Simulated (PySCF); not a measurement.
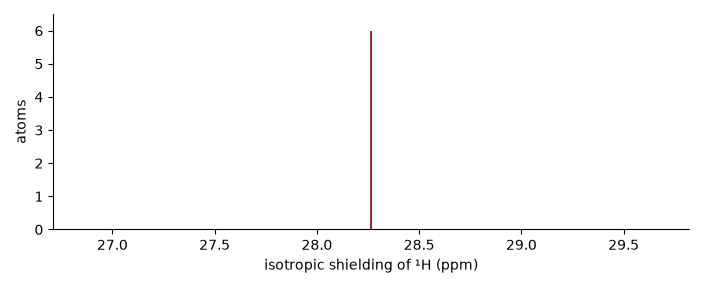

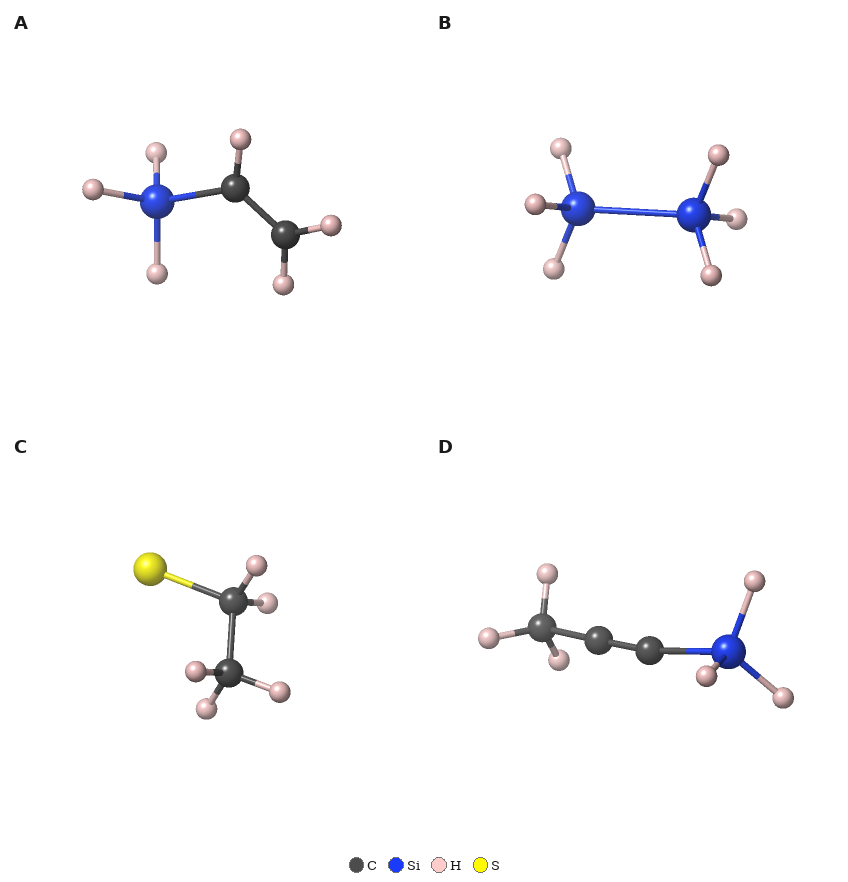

The sticks are computed shieldings of one of the molecules, for one fixed geometry (GFN2-xTB) with near-equal lines merged to their mean. Low shielding means a high chemical shift. Method: GIAO PBE0/pcSseg-1 NMR shielding, non-relativistic, gas phase (PySCF 2.14.0).

Which molecule gives this pattern?

B, `[SiH3][SiH3]`. Its 6 H atoms give lines at 28.27 (6 atoms) ppm.

The geometry is semi-empirical. Around Si such bond lengths and angles can be off by a tenth of an ångström or more and by several degrees, and values that hang on the shape move with them.

Timing: 4 timed runs behind this (PBE0/pcSseg-1 NMR shielding; inputs of 8 to 10 atoms) needed 3 to 13 s of wall time each, on one thread (processor not recorded).
